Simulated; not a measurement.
# CH3ClSiSn: what the fields show

Input file:

```
crystal:
  periodic: [false, false, false]
  atoms:
    - {symbol: C, position_ang: [-1.919077, 1.843803, -1.401182]}
    - {symbol: Cl, position_ang: [-3.371246, -0.741207, -0.617610]}
    - {symbol: Si, position_ang: [-2.112015, 0.204478, -2.128357]}
    - {symbol: Sn, position_ang: [-2.921441, 1.980070, 0.371796]}
    - {symbol: H, position_ang: [-0.930581, -0.702857, -2.221870]}
    - {symbol: H, position_ang: [-2.894230, 0.046244, -3.389662]}
    - {symbol: H, position_ang: [-1.338739, 2.654563, -1.856984]}
basis:
  gaussian:
    orbitals: def2-TZVPD
hamiltonian:
  xc: {name: PBE0}
output: {forces: true, orbitals: {seedname: orbitals}}
```

Launched as:

```sh
dft run input.yaml --threads 1 --pin off --max-ram 2610MiB --events-out events.jsonl --progress --plain --runs-dir runs
```

Geometry: B3LYP-D3(BJ)/def2-SVP; core potentials replace the inner electrons of Sn.

These are results of an electronic-structure code, isolated molecule in a Gaussian basis; Kohn-Sham density functional theory, functional PBE0, not measurements.

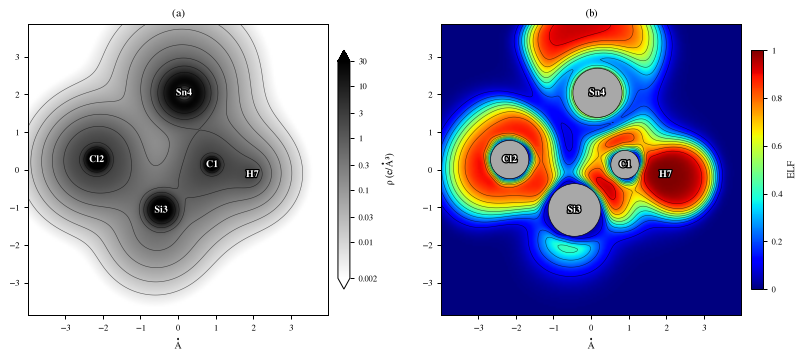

Figure 1. (a) electron density; (b) ELF on the plane of atoms C1, Si3 and Cl2. Grey discs cover the atomic cores in the ELF map.

**What do the fields say about this system?**

The plane passes through C, Cl, Si, Sn and H nuclei.
C–Si (1.80 Å): the density is about 1 e/Å³ at the midpoint; the ELF peaks at about 0.90 between the atoms: localised, covalent bonding.
C–Sn (2.04 Å): the density is about 0.82 e/Å³ at the midpoint; the ELF peaks at about 0.85 in the valence shell of C, 0.7 Å from its nucleus, and drops to about 0.20 between the two atoms.
Si–Cl (2.18 Å): the density is about 0.71 e/Å³ at the midpoint, with its minimum of 0.51 e/Å³ about 0.8 Å from Si; the ELF peaks at about 0.85 between the atoms: a polar covalent bond.
Sn–Cl (2.93 Å): the density is about 0.18 e/Å³ at the midpoint; the ELF peaks at about 0.85 in the valence shell of Cl, 0.8 Å from its nucleus, and drops to about 0.10 between the two atoms.
C–H (1.10 Å): ρ at the midpoint is about 1.9 e/Å³; the ELF climbs to about 1 towards the hydrogen, as it does in any bond to H (an ordinary covalent bond to hydrogen).
The ELF also peaks beside Cl2, away from the bonds: lone-pair regions.

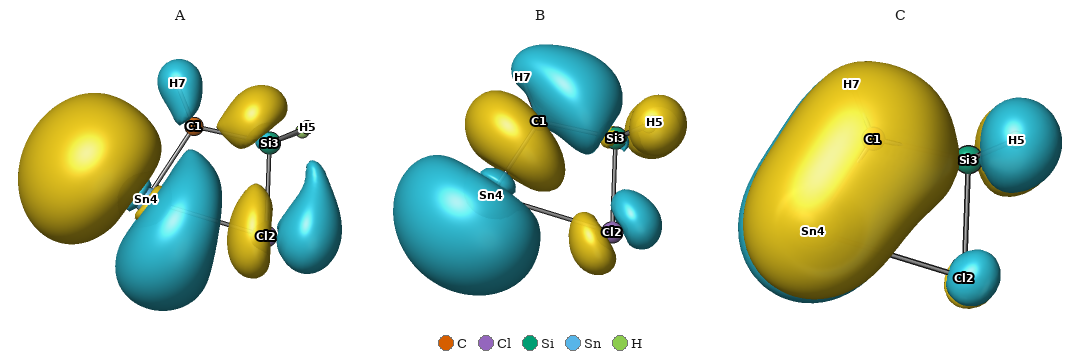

Figure 2. Three frontier orbitals at ±0.06 Å⁻³ᐟ² (yellow and cyan are the two phases), in no order.

**Which picture is the HOMO−1, the HOMO and the LUMO?**

B is the HOMO−1 (−7.04 eV). It lies mainly on Sn4 (about 55 %), C1 (about 30 %) and Si3 (about 10 %). C is the HOMO (−6.12 eV). It lies mainly on C1 (about 45 %), Sn4 (about 35 %) and Si3 (about 10 %). A is the LUMO (−2.17 eV). Its weight (Hirshfeld) is mainly on Sn4 (about 80 %) and Cl2 (about 10 %).

**What is the HOMO–LUMO gap?**

3.95 eV between the orbital energies.

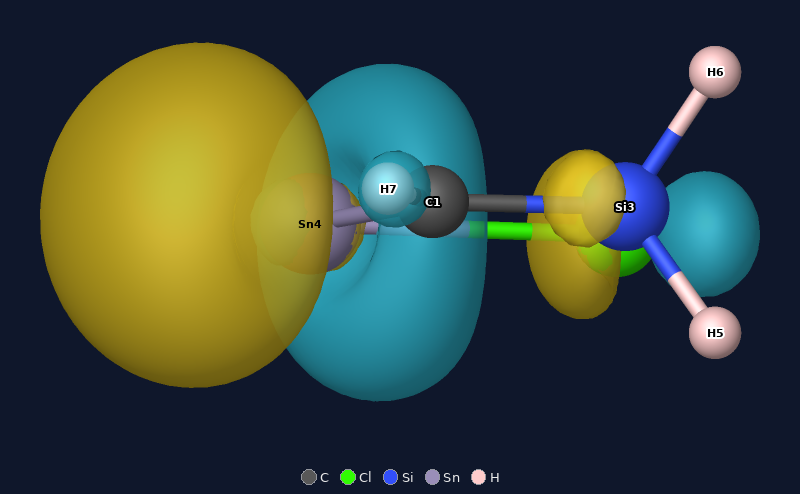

Figure 3. One frontier orbital at ±0.1 Å⁻³ᐟ² (yellow and cyan are the two phases), seen from one side.

**Which orbital is it: HOMO or LUMO?**

The LUMO, at −2.17 eV. By Hirshfeld shares it lies mainly on Sn4 (about 80 %) and Cl2 (about 10 %).

The run behind this (7 atoms in its input) took 16 s of wall time on one thread of Arm Neoverse V1. The host was shared, so the time is rough. The program was a development build.
